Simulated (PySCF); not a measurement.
**C₄H₆BrNSi (SMILES N#C/C=C\[SiH2]CBr): density, localisation and related maps**

Input

```
{"job": {"kind": "uv", "xc": "CAM-B3LYP", "basis": "def2-SVPD", "nstates": 8, "ntriplets": 3}, "charge": 0, "multiplicity": 1}
N      1.577651     2.291889     0.640292
C      1.721454     1.191766     0.347255
C      1.890922    -0.161394    -0.003988
C      0.915337    -0.877623    -0.569591
Si    -0.807274    -0.200754    -0.957608
C     -1.610855     0.253572     0.716848
Br    -1.667663    -1.340524     1.846165
H      2.867256    -0.573679     0.225160
H      1.126064    -1.913361    -0.802041
H     -1.589219    -1.271486    -1.575682
H     -0.743292     1.012214    -1.772485
H     -1.045895     0.999447     1.269962
H     -2.638874     0.590420     0.617986
```

Command:

```sh
OMP_NUM_THREADS=1 python probes_run.py task.json out
```

Geometry: GFN2-xTB.

Theory: CAM-B3LYP/def2-SVPD, SCF density, gas phase in PySCF.

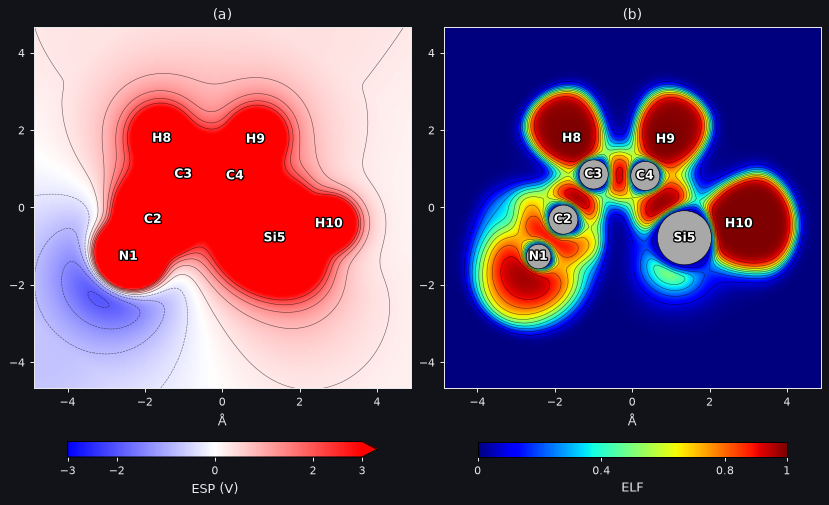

Figure 1. (a) electrostatic potential; (b) ELF on the plane of atoms Si5, C4 and H9. Grey discs cover the atomic cores in the ELF map.

What does the map show?

The plane passes through N, C, Si and H nuclei. C–N (1.15 Å): the ELF peaks at about 0.90 between the atoms: a short, multiple covalent bond. C–C (1.34 Å): the ELF peaks at about 0.95 between the atoms (a short, multiple covalent bond). C–Si (1.89 Å): the ELF peaks at about 1 between the atoms, as expected for a covalent bond. C–H (1.08 Å): the ELF climbs to about 1 towards the hydrogen, as it does in any bond to H: an ordinary covalent bond to hydrogen. C–C (1.41 Å): the ELF peaks at about 0.95 between the atoms (a covalent bond). The ELF also peaks beside N1, away from the bonds: lone-pair regions. In this plane, outside the dense part of the molecule, the potential is most negative (−2.0 V) near N1.

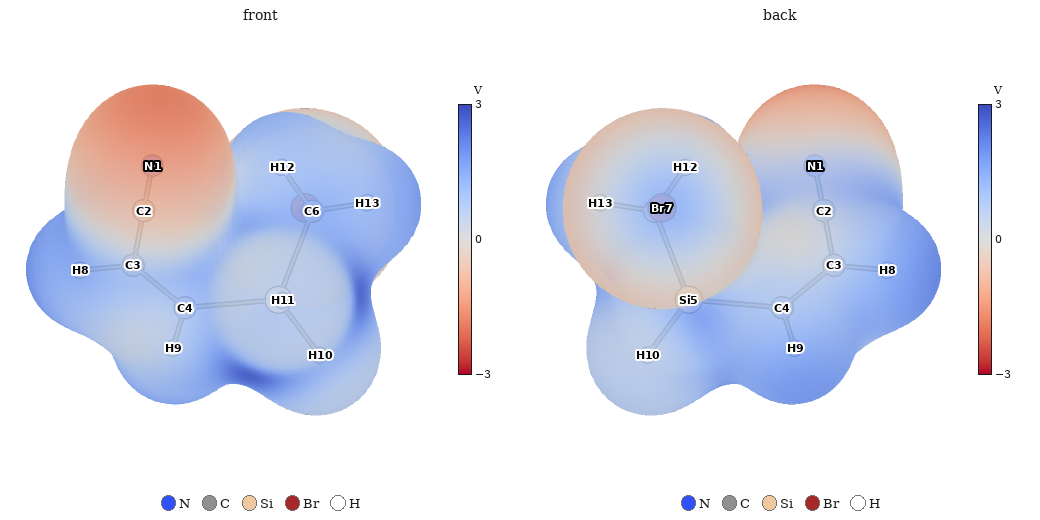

Figure 2. The electrostatic potential painted on the density surface at 0.004 e/bohr³, seen from the front and from behind; the colour scale runs from red (negative) to blue (positive).

Where is the surface potential most negative and most positive?

The most negative region (about −1.8 V) lies over N1, the most positive (about +2.5 V) over Si5. Br7 shows a σ-hole: about +1.2 V at the tip opposite its bond, against about −0.4 V on its flanks. N1 is a likely acceptor of a hydrogen bond.

What dipole moment does the calculation give?

Its dipole moment is 2.93 D.

Time and hardware: the TDDFT CAM-B3LYP/def2-SVPD run behind this (13 atoms in its input) took 1.8 min (wall time) on one thread of Arm Neoverse N1, with a peak memory of 0.97 GiB. The host was shared, so the time is rough.
